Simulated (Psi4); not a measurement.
# TlBr (SMILES [Br][Tl]): MP3/def2-TZVPPD (core potential)

Aim: the vertical electron affinity of TlBr at MP3/def2-TZVPPD (core potential), from 2 runs. 

Program for the calculation: Psi4 1.11.

1 further run of the same task is left out (set aside as unsound or not needed).

## 1. The system as given

TlBr has 2 atoms, charge 0, and is taken as a singlet. As SMILES, `[Br][Tl]`. The bond length is the measured one.

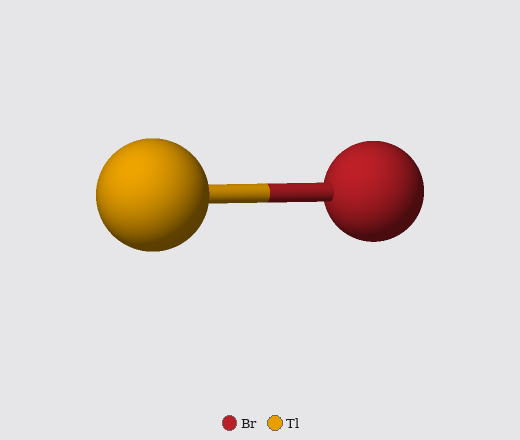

Viewed from a chosen angle; bromine red, thallium amber.

## 2. A single-point energy at MP3/def2-TZVPPD (core potential)

Contents of input.inp:

```
memory 1.6 GB

molecule mol {
  0 1
  Br
  Tl 1 r2

  r2 = 2.618191
  symmetry c1
  no_reorient
  no_com
}

set basis def2-TZVPPD
set puream true
set e_convergence 1e-09
set d_convergence 1e-08
set scf_type pk
set num_frozen_docc 13
set mp_type conv

E, wfn = energy("mp3", return_wfn=True)
```

Started as:

```bash
$ psi4 input.inp input.out -n 1
```

input.out:

```text
[...]
    !!!  WARNING: ECP capability is in beta. Please check occupations closely.  !!!
[...]
  Running in c1 symmetry.
[...]
  Nuclear repulsion =  148.554956396401195
[...]
  Multiplicity = 1
[...]
  Nalpha       = 28
  Nbeta        = 28
[...]
    Number of basis functions: 113
[...]
   @RHF iter   1: -2743.71686142953149   -2.53369e+00   1.14467e-02 ADIIS/DIIS
[...]
   @RHF iter  11: -2744.02081468773395   -1.45519e-11   8.02098e-09 DIIS
[...]
    Orbital Energies [Eh]
    ---------------------
    Doubly Occupied:
       1A   -489.962433     2A    -65.104955     3A    -58.459475
       4A    -58.459194     5A    -58.459194     6A     -9.777635
       7A     -7.386493     8A     -7.384715     9A     -7.384715
      10A     -5.672768    11A     -3.499795    12A     -3.499795
      13A     -3.494391    14A     -3.127604    15A     -3.126755
      16A     -3.126755    17A     -3.124753    18A     -3.124753
      19A     -0.954908    20A     -0.875681    21A     -0.875681
      22A     -0.870196    23A     -0.870196    24A     -0.859484
      25A     -0.508501    26A     -0.378939    27A     -0.378939
      28A     -0.344742
[...]
  @RHF Final Energy: -2744.02081468773395
   => Energetics <=
    Nuclear Repulsion Energy =            148.5549563964011952
    One-Electron Energy =               -4182.9646600797686915
    Two-Electron Energy =                1290.3888889956331241
    Total Energy =                      -2744.0208146877339459
[...]
 Multipole Moments:
 ------------------------------------------------------------------------------------
     Multipole            Electronic (a.u.)      Nuclear  (a.u.)        Total (a.u.)
 ------------------------------------------------------------------------------------
 L = 1.  Multiply by 2.5417464519 to convert [e a0] to [Debye]
 Dipole X            :         -0.0000001            0.0000000           -0.0000001
 Dipole Y            :          0.0000000            0.0000000            0.0000000
 Dipole Z            :         98.0023543          -96.1467642            1.8555901
 Magnitude           :                                                    1.8555901
[...]
	SCS-MP2 Total Energy (a.u.)        : -2744.60064245219291
	SOS-MP2 Total Energy (a.u.)        : -2744.57165509674041
[...]
	SOS-PI-MP2 Total Energy (a.u.)     : -2744.61402743589497
[...]
	MP2 Total Energy (a.u.)            : -2744.65861716309882
[...]
	SCS-MP3 Total Energy (a.u.)        : -2744.59267106634661
[...]
	MP3 Total Energy (a.u.)            : -2744.62673161971361
[...]
```

Run time: 11 s. Hardware: 1 thread of Intel Xeon 6975P-C (Granite Rapids), shared host; peak memory 1.2 GiB.

## 3. The doublet anion at the same level

Contents of input.in:

```
memory 1600 mb

molecule {
  -1 2
  Br
  Tl 1 R2

  R2 = 2.618191
  symmetry c1
}

set basis def2-TZVPPD
set reference uhf
set puream true
set e_convergence 1e-09
set d_convergence 1e-08
set scf_type pk
set num_frozen_docc 13
set maxiter 100
set mp_type conv

E = energy("mp3")
```

Started as:

```bash
$ psi4 -n 1 input.in input.out
```

input.out:

```text
[...]
    !!!  WARNING: ECP capability is in beta. Please check occupations closely.  !!!
[...]
  Running in c1 symmetry.
[...]
  Nuclear repulsion =  148.554956396401195
[...]
  Multiplicity = 2
[...]
  Nalpha       = 29
  Nbeta        = 28
[...]
    Number of basis functions: 113
[...]
   @UHF iter   1: -2743.63800183285184   -2.51195e+00   1.17913e-02 ADIIS/DIIS
[...]
   @UHF iter  15: -2744.01867324313071   -1.13687e-11   7.90026e-09 DIIS
[...]
   @S^2 Observed:                7.615634600E-01
[...]
    Orbital Energies [Eh]
    ---------------------
    Alpha Occupied:
       1A   -489.797636     2A    -64.940443     3A    -58.294878
       4A    -58.294814     5A    -58.294744     6A     -9.613427
       7A     -7.222105     8A     -7.220867     9A     -7.220790
      10A     -5.460346    11A     -3.287926    12A     -3.284088
      13A     -3.283787    14A     -2.963228    15A     -2.962735
      16A     -2.962258    17A     -2.960824    18A     -2.960785
      19A     -0.788617    20A     -0.662554    21A     -0.662057
      22A     -0.660288    23A     -0.656491    24A     -0.654141
      25A     -0.334538    26A     -0.224770    27A     -0.220210
      28A     -0.175174    29A     -0.010246
    Alpha Virtual:
[...]
  @UHF Final Energy: -2744.01867324313071
   => Energetics <=
    Nuclear Repulsion Energy =            148.5549563964011952
    One-Electron Energy =               -4193.0621076030593031
    Two-Electron Energy =                1300.4884779635269751
    Total Energy =                      -2744.0186732431311611
  UHF NO Occupations:
  HONO-2 :   27  A 1.9998462
  HONO-1 :   28  A 1.9946799
[...]
 Multipole Moments:
 ------------------------------------------------------------------------------------
     Multipole            Electronic (a.u.)      Nuclear  (a.u.)        Total (a.u.)
 ------------------------------------------------------------------------------------
 L = 1.  Multiply by 2.5417464519 to convert [e a0] to [Debye]
 Dipole X            :         -0.0000014            0.0000000           -0.0000014
 Dipole Y            :          0.0000007            0.0000000            0.0000007
 Dipole Z            :         96.7788624          -96.1467642            0.6320982
 Magnitude           :                                                    0.6320982
[...]
	SCS-MP2 Total Energy (a.u.)        : -2744.60394774313954
	SOS-MP2 Total Energy (a.u.)        : -2744.57351109651063
[...]
	SOS-PI-MP2 Total Energy (a.u.)     : -2744.61619093138597
[...]
	MP2 Total Energy (a.u.)            : -2744.66482103639737
[...]
	SCS-MP3 Total Energy (a.u.)        : -2744.59585704332221
[...]
	MP3 Total Energy (a.u.)            : -2744.63245823712714
[...]
```

Run time: 22 s. Hardware: 1 thread of Intel Xeon 6975P-C (Granite Rapids), shared host; peak memory 1.2 GiB.

## 4. Results

At MP3/def2-TZVPPD (core potential), 13 core orbitals frozen:

```
                                                                 quantity           value
                                               singlet TlBr: total energy  -2744.62673 Eh
                        singlet TlBr: HOMO energy (Hartree–Fock orbitals)        -9.38 eV
                        singlet TlBr: LUMO energy (Hartree–Fock orbitals)         0.36 eV
                      singlet TlBr: HOMO–LUMO gap (Hartree–Fock orbitals)         9.74 eV
               singlet TlBr: correlation energy (13 core orbitals frozen)      -605.9 mEh
                                              doublet anion: total energy  -2744.63246 Eh
doublet anion: HOMO energy (Hartree–Fock orbitals) (highest over α and β)        -0.28 eV
 doublet anion: LUMO energy (Hartree–Fock orbitals) (lowest over α and β)         4.23 eV
              doublet anion: correlation energy (13 core orbitals frozen)      -613.8 mEh
                         doublet anion: ⟨S²⟩ of the reference determinant           0.762
                        vertical electron affinity (to the doublet anion)        0.156 eV
```

At fixed nuclei the extra electron is bound by 0.16 eV (15.0 kJ/mol).
